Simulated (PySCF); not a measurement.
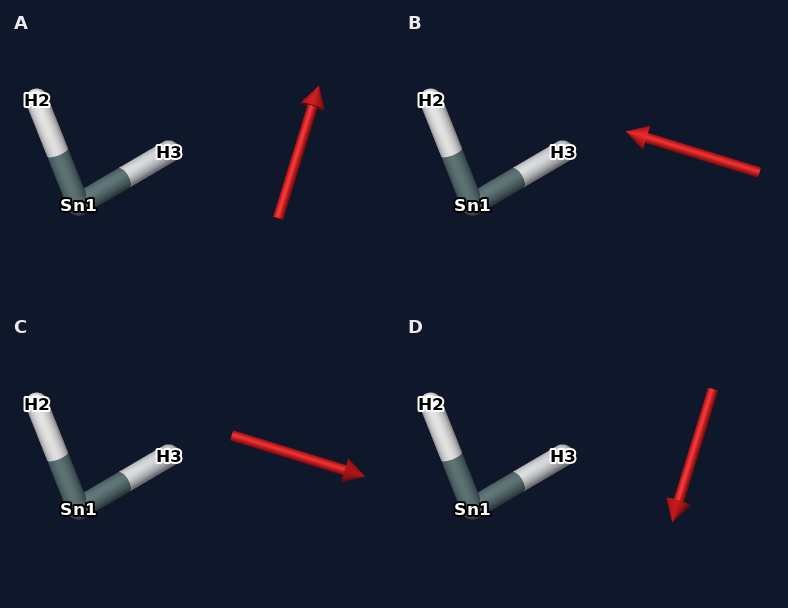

The same molecule four times, each with an arrow. The computed structure is the end point of a PBE0/x2c-TZVP (spin-free X2C) optimisation. Method: RKS-based PBE0, Sn x2c-TZVPall, H x2c-TZVPall; spin-free X2C-1e, Gaussian nucleus; density fitting (PySCF 2.14.0).

Which arrow points along the dipole moment, from the negative to the positive end?

D. The dipole moment is 0.72 D; it points from the side of H2, H3 to the side of Sn1 (the outermost atoms at the two ends).

The PySCF run behind this (3 atoms in its input) took 6.5 s of wall time on 4 threads (processor not recorded).
